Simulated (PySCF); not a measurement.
# acetylethylenimine (C4H7NO): a tour of settings

Aim: see how acetylethylenimine (C4H7NO) (`CC(=O)N1CC1`) answers to the choice of functional, basis, grid and SCF options, and what happens with inputs that are wrong on purpose.

The runs use PySCF 2.14.0, with density-fitted response routines of our own; the level of theory stands in each step. All values are computed, except where a source is named. Atoms are numbered from 0 throughout.

## 1. The molecule as given

13 atoms, charge 0, multiplicity 1; geometry from: GFN2-xTB.

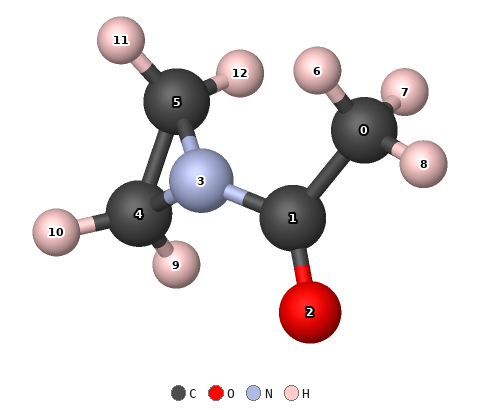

As it starts; carbon dark grey, oxygen red, nitrogen light blue, hydrogen pink, atoms numbered.

## 2. NMR shieldings: BLYP/pcSseg-1

The job: settings as JSON, then the geometry in Å.

```
{"job": {"kind": "nmr", "xc": "BLYP", "basis": "pcSseg-1", "pop": true, "scf": {"level_shift": 0.2}}, "charge": 0, "multiplicity": 1}
C     -1.907088    -0.137070     0.059195
C     -0.749402     0.602572    -0.575493
O     -0.842251     1.311052    -1.550607
N      0.409213     0.476004     0.126138
C      1.776353     0.358305    -0.259545
C      1.141138    -0.618554     0.666903
H     -1.906953     0.014485     1.135189
H     -1.805407    -1.202968    -0.139974
H     -2.840035     0.216448    -0.369109
H      1.991715     0.054435    -1.277143
H      2.447264     1.108973     0.137114
H      1.360259    -0.566697     1.726373
H      0.920807    -1.616498     0.303231
```

With the program's defaults for keys left out, this is: GIAO BLYP/pcSseg-1 NMR shielding, non-relativistic, gas phase.

The run is started by

```sh
$ OMP_NUM_THREADS=1 python probes_run.py task.json out
```

One launch serves the whole session: the jobs run in the order shown.

Log:

```text
final grid: 104640 points
cycle   1  E = -286.2586816794  dE =  9.031e-01  |g| = 9.662e-01  |ddm| = 3.154e+00
cycle   2  E = -285.8510801262  dE =  4.076e-01  |g| = 1.807e+00  |ddm| = 2.320e+00
cycle   3  E = -286.3976165109  dE = -5.465e-01  |g| = 4.630e-01  |ddm| = 1.083e+00
cycle   4  E = -286.4404202114  dE = -4.280e-02  |g| = 1.255e-01  |ddm| = 4.194e-01
cycle   5  E = -286.4441957438  dE = -3.776e-03  |g| = 2.189e-02  |ddm| = 1.329e-01
cycle   6  E = -286.4442965838  dE = -1.008e-04  |g| = 1.589e-02  |ddm| = 3.155e-02
cycle   7  E = -286.4443405568  dE = -4.397e-05  |g| = 6.328e-03  |ddm| = 1.319e-02
cycle   8  E = -286.4443475263  dE = -6.970e-06  |g| = 2.004e-03  |ddm| = 5.337e-03
cycle   9  E = -286.4443483091  dE = -7.828e-07  |g| = 5.421e-04  |ddm| = 1.825e-03
cycle  10  E = -286.4443483769  dE = -6.775e-08  |g| = 1.531e-04  |ddm| = 6.705e-04
cycle  11  E = -286.4443483838  dE = -6.884e-09  |g| = 3.988e-05  |ddm| = 2.039e-04
cycle  12  E = -286.4443483843  dE = -5.747e-10  |g| = 9.508e-06  |ddm| = 6.963e-05
level shift removed, Fock matrix diagonalised once more
converged SCF energy = -286.4443483843

GIAO shielding tensors (ppm)
atom      isotropic    diamagn.    paramagn.     s11        s22        s33       span
  0 C      152.717     250.820     -98.103    126.725    147.206    184.220     57.496
  1 C        6.262     247.102    -240.840    -83.117     23.621     78.283    161.400
  2 O     -151.357     401.702    -553.058   -491.061   -259.205    296.196    787.257
  3 N      155.471     328.339    -172.868     87.009    141.118    238.287    151.279
  4 C      152.768     253.351    -100.583    112.284    154.829    191.191     78.907
  5 C      151.136     252.396    -101.260    113.002    155.502    184.903     71.901
  6 H       29.495      31.056      -1.561     25.933     29.458     33.093      7.160
  7 H       29.795      31.198      -1.404     26.163     29.765     33.456      7.293
  8 H       30.060      28.874       1.186     26.496     28.432     35.253      8.757
  9 H       29.573      31.404      -1.831     24.878     27.579     36.262     11.384
 10 H       29.695      30.137      -0.442     24.349     26.314     38.423     14.074
 11 H       29.475      30.591      -1.116     24.727     26.027     37.671     12.944
 12 H       29.615      32.051      -2.436     25.386     27.366     36.094     10.708
```

It took 40 s on 1 thread of Intel Xeon at 2.70GHz, shared host; peak memory 0.67 GiB.

The references, computed at this level on geometries of the same kind, shield at (ppm): ¹H TMS 31.80, ¹³C TMS 178.1, ¹⁵N NH3 265.1, ¹⁷O H2O 335.6. Their shielding less the atom's gives the shift. The references are single molecules in the gas phase, so shifts against H2O, NH3, PH3, H3PO4 or CFCl3 are not on the usual liquid scales and can be off by tens of ppm. Atoms listed in one row are averaged.

| atoms | environment | σ (ppm) | δ (ppm) |
| --- | --- | --- | --- |
| C1 | amide carbonyl carbon | 6.3 | 171.8 |
| C5 | aziridine ring carbon | 151.1 | 26.9 |
| C0 | methyl carbon α to a carbonyl | 152.7 | 25.3 |
| C4 | aziridine ring carbon | 152.8 | 25.3 |
| H11, H12 | hydrogen on an aziridine ring carbon | 29.55 | 2.25 |
| H9, H10 | hydrogen on an aziridine ring carbon | 29.63 | 2.17 |
| H6, H7, H8 | hydrogen on a methyl carbon α to a carbonyl | 29.78 | 2.02 |
| O2 | amide-type carbonyl oxygen | -151.4 | 486.9 |
| N3 | amide-type nitrogen | 155.5 | 109.6 |

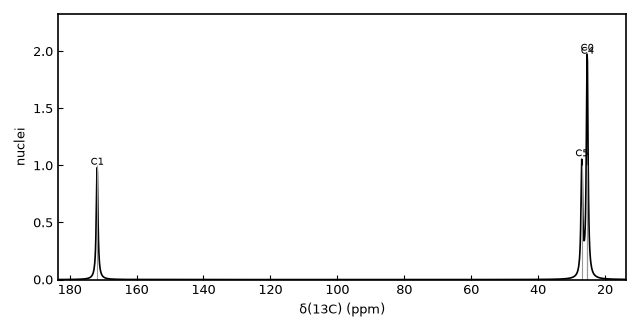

¹³C lines at the computed shifts, without couplings. Lines are broadened to a width of 0.59 ppm (Lorentzian).

The run also stored atomic charges by several schemes (e):

| atoms | Mulliken | IAO | Hirshfeld | ESP fit |
| --- | --- | --- | --- | --- |
| C0 | -0.15 | -0.46 | -0.10 | -0.65 |
| C1 | 0.28 | 0.41 | 0.17 | 0.80 |
| O2 | -0.36 | -0.45 | -0.28 | -0.56 |
| N3 | -0.43 | -0.21 | -0.07 | -0.31 |
| C4 | 0.01 | -0.16 | -0.01 | -0.18 |
| C5 | -0.01 | -0.17 | -0.01 | -0.15 |

IAO charges:

C0 -0.46; C1 0.41; O2 -0.45; N3 -0.21; C4 -0.16; C5 -0.17; H6 0.15; H7 0.15; H8 0.16; H9 0.14; H10 0.15; H11 0.15; H12 0.13

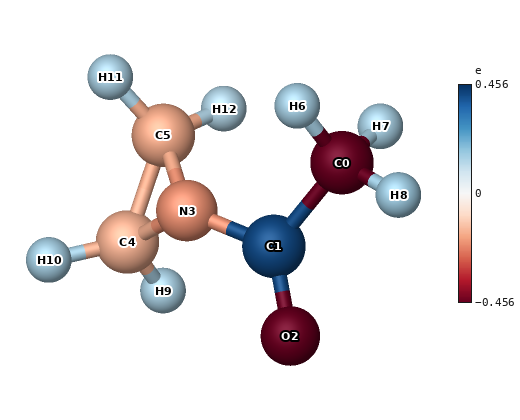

IAO charges, as colours on the atoms.

Mayer bond orders: C0–C1 1.01, C1–O2 2.02, C1–N3 1.08, N3–C4 0.94, C4–C5 1.04, C5–N3 0.93.

Ring of atoms N3, C4, C5: NICS(0) -39.9, NICS(1) -6.1, NICS(1)zz -18.3 ppm (means of both faces).

In rings of three or four atoms NICS is ruled by the nearby σ bonds, so it says little on aromaticity.

## 3. NMR shieldings: PBE0/cc-pVDZ

Settings changed since step 2:

```diff
@@ -1,2 +1,2 @@
-{"job": {"kind": "nmr", "xc": "BLYP", "basis": "pcSseg-1", "pop": true, "scf": {"level_shift": 0.2}}, "charge": 0, "multiplicity": 1}
+{"job": {"kind": "nmr", "xc": "PBE0", "basis": "cc-pVDZ", "pop": false, "grid": 3, "scf": {"guess": "vsap"}}, "charge": 0, "multiplicity": 1}
 C     -1.907088    -0.137070     0.059195
```

With the program's defaults for keys left out, this is: GIAO PBE0/cc-pVDZ NMR shielding, non-relativistic, gas phase.

Log:

```text
final grid: 153112 points
cycle   1  E = -283.7196627843  dE =  1.234e+00  |g| = 3.071e+00  |ddm| = 9.923e+00
cycle   2  E = -277.4170489620  dE =  6.303e+00  |g| = 6.307e+00  |ddm| = 1.324e+01
cycle   3  E = -285.8110752500  dE = -8.394e+00  |g| = 1.434e+00  |ddm| = 9.063e+00
cycle   4  E = -286.0655593568  dE = -2.545e-01  |g| = 1.016e+00  |ddm| = 3.058e+00
cycle   5  E = -286.2589270409  dE = -1.934e-01  |g| = 1.609e-01  |ddm| = 1.145e+00
cycle   6  E = -286.2633062959  dE = -4.379e-03  |g| = 6.938e-02  |ddm| = 2.797e-01
cycle   7  E = -286.2643756615  dE = -1.069e-03  |g| = 7.945e-03  |ddm| = 1.056e-01
cycle   8  E = -286.2643891499  dE = -1.349e-05  |g| = 2.156e-03  |ddm| = 1.346e-02
cycle   9  E = -286.2643900957  dE = -9.458e-07  |g| = 7.365e-04  |ddm| = 3.745e-03
cycle  10  E = -286.2643902166  dE = -1.209e-07  |g| = 1.882e-04  |ddm| = 1.213e-03
cycle  11  E = -286.2643902242  dE = -7.589e-09  |g| = 4.919e-05  |ddm| = 3.201e-04
cycle  12  E = -286.2643902248  dE = -5.762e-10  |g| = 1.762e-05  |ddm| = 1.092e-04
converged SCF energy = -286.2643902248

GIAO shielding tensors (ppm)
atom      isotropic    diamagn.    paramagn.     s11        s22        s33       span
  0 C      175.207     250.638     -75.430    152.157    170.100    203.365     51.208
  1 C       33.045     251.898    -218.853    -52.699     43.806    108.028    160.727
  2 O     -110.563     399.691    -510.254   -446.874   -214.546    329.731    776.605
  3 N      183.999     318.792    -134.793    122.452    169.422    260.123    137.671
  4 C      175.915     253.897     -77.981    138.356    179.676    209.714     71.358
  5 C      174.627     253.731     -79.104    139.030    180.075    204.775     65.745
  6 H       29.667      31.277      -1.610     25.851     29.732     33.419      7.567
  7 H       29.954      31.565      -1.612     26.080     29.930     33.851      7.770
  8 H       30.097      28.715       1.383     26.230     28.401     35.662      9.432
  9 H       29.597      31.799      -2.202     24.656     27.331     36.804     12.148
 10 H       29.807      30.383      -0.575     24.278     26.223     38.920     14.641
 11 H       29.623      31.177      -1.554     24.767     25.895     38.208     13.441
 12 H       29.676      32.842      -3.165     25.169     27.194     36.666     11.497
```

It took 36 s on 1 thread of Intel Xeon at 2.70GHz, shared host; peak memory 0.59 GiB.

In short: δ C1 166.1, C5 24.5, C0 23.9, C4 23.2, H11 2.10, H9 2.04 ppm (means over like atoms).

## 4. Excited states and response: PBE0/def2-SVPD

Settings changed since step 3:

```diff
@@ -1,2 +1,2 @@
-{"job": {"kind": "nmr", "xc": "PBE0", "basis": "cc-pVDZ", "pop": false, "grid": 3, "scf": {"guess": "vsap"}}, "charge": 0, "multiplicity": 1}
+{"job": {"kind": "uv", "xc": "PBE0", "basis": "def2-SVPD", "nstates": 3, "ntriplets": 0, "tda": true}, "charge": 0, "multiplicity": 1}
 C     -1.907088    -0.137070     0.059195
```

Method: TDA PBE0/def2-SVPD, vertical, gas phase, core orbitals frozen in the response.

Log:

```text
coarse grid: 10832 points
cycle   1  E = -285.8871173605  dE =  1.014e+00  |g| = 7.811e-01  |ddm| = 5.053e+00
cycle   2  E = -285.4254306336  dE =  4.617e-01  |g| = 1.702e+00  |ddm| = 3.369e+00
cycle   3  E = -286.0104657259  dE = -5.850e-01  |g| = 1.577e-01  |ddm| = 2.630e+00
cycle   4  E = -286.0152658867  dE = -4.800e-03  |g| = 7.641e-02  |ddm| = 3.634e-01
cycle   5  E = -286.0164415274  dE = -1.176e-03  |g| = 2.013e-02  |ddm| = 1.379e-01
cycle   6  E = -286.0165257566  dE = -8.423e-05  |g| = 4.498e-03  |ddm| = 3.240e-02
cycle   7  E = -286.0165299409  dE = -4.184e-06  |g| = 9.432e-04  |ddm| = 9.341e-03
final grid: 104640 points
cycle   8  E = -286.0598044615  dE = -1.798e-05  |g| = 1.173e-02  |ddm| = 1.125e-01
cycle   9  E = -286.0597267636  dE =  7.770e-05  |g| = 2.295e-02  |ddm| = 3.695e-02
cycle  10  E = -286.0598326241  dE = -1.059e-04  |g| = 2.176e-03  |ddm| = 2.463e-02
cycle  11  E = -286.0598336573  dE = -1.033e-06  |g| = 1.724e-04  |ddm| = 2.574e-03
cycle  12  E = -286.0598336624  dE = -5.104e-09  |g| = 1.032e-04  |ddm| = 4.766e-04
cycle  13  E = -286.0598336649  dE = -2.502e-09  |g| = 2.068e-05  |ddm| = 2.163e-04
cycle  14  E = -286.0598336650  dE = -8.345e-11  |g| = 7.341e-06  |ddm| = 4.147e-05
converged SCF energy = -286.0598336650

Static polarisability (au): isotropic 58.328, principal 44.818 60.684 69.482

Singlet excitations
state   eV       nm        f      main configurations
  1   5.4276    228.4   0.00416   H->L 0.68, H-1->L 0.19
  2   6.7440    183.8   0.03900   H->L+1 0.55, H->L 0.22, H-1->L 0.20
  3   7.0977    174.7   0.05997   H-1->L 0.44, H->L+1 0.25, H-1->L+1 0.18
```

Run time: 31 s. Hardware: 1 thread of Intel Xeon at 2.70GHz, shared host; peak memory 0.76 GiB.

The orbitals next to the gap, with their largest atomic shares:

| orbital | eV | atoms |
| --- | --- | --- |
| HOMO−3 | -10.37 | O2 28 %, C0 18 %, C1 17 % |
| HOMO−2 | -10.22 | C4 23 %, N3 22 %, C5 13 % |
| HOMO−1 | -7.72 | O2 39 %, N3 30 %, C1 9 % |
| HOMO | -7.30 | O2 53 %, N3 21 %, C1 9 % |
| LUMO | 0.18 | C1 28 %, O2 22 %, N3 11 % |
| LUMO+1 | 0.70 | C0 16 %, C5 15 %, C1 14 % |
| LUMO+2 | 1.21 | C4 22 %, H10 18 %, H9 11 % |

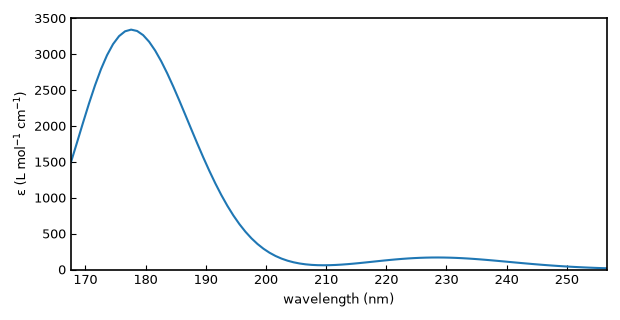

Absorption spectrum: each of the 3 states is a Gaussian band of 0.4 eV half-width at 1/e. Beyond the last state computed it falls off for lack of states.

Ground-state properties from the same run:

| property | computed |
| --- | --- |
| dipole moment (D) | 3.96 |
| polarisability (Å³) | 8.64 |
| HOMO–LUMO gap (eV) | 7.47 |
| −ε(HOMO) (eV) | 7.30 |

(Part 1 of 2 ends here.)
